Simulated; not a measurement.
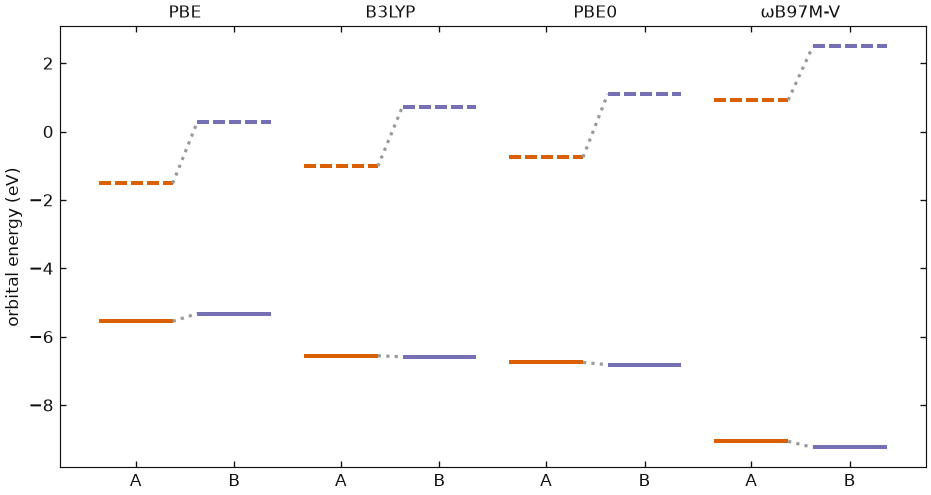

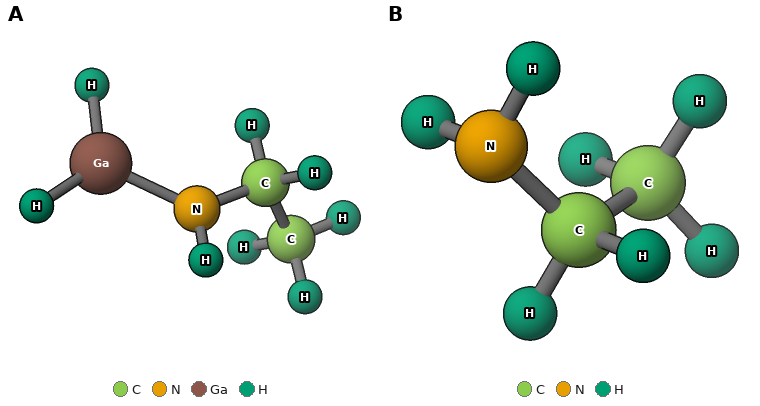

One change: A, C₂H₈GaN (SMILES CC[NH][GaH2]), becomes B, C₂H₇N (SMILES CCN). GaH₂ on N is replaced by H. HOMO (solid) and LUMO (dashed) computed in def2-TZVPP at PBE0-D4/def2-TZVP geometries, both minima by their frequencies, gas phase. Empty levels above zero depend strongly on the basis.

What does the change do to HOMO and LUMO?

PBE: the HOMO rises by 0.22 eV, the LUMO rises by 1.80 eV, and the separation goes from 4.03 to 5.61 eV. B3LYP: the HOMO falls by 0.03 eV, the LUMO rises by 1.74 eV, and the separation goes from 5.54 to 7.32 eV. PBE0: the HOMO falls by 0.07 eV, the LUMO rises by 1.84 eV, and the separation goes from 6.00 to 7.91 eV. ωB97M-V: the HOMO falls by 0.18 eV, the LUMO rises by 1.57 eV, and the separation goes from 9.98 to 11.73 eV.

Do the functionals agree on the effect?

Not on every direction; the HOMO shift lies between −0.18 and 0.22 eV and the LUMO shift between 1.57 and 1.84 eV, while the separations themselves differ by up to 6.1 eV between functionals.

Note: one conformer of each flexible molecule.
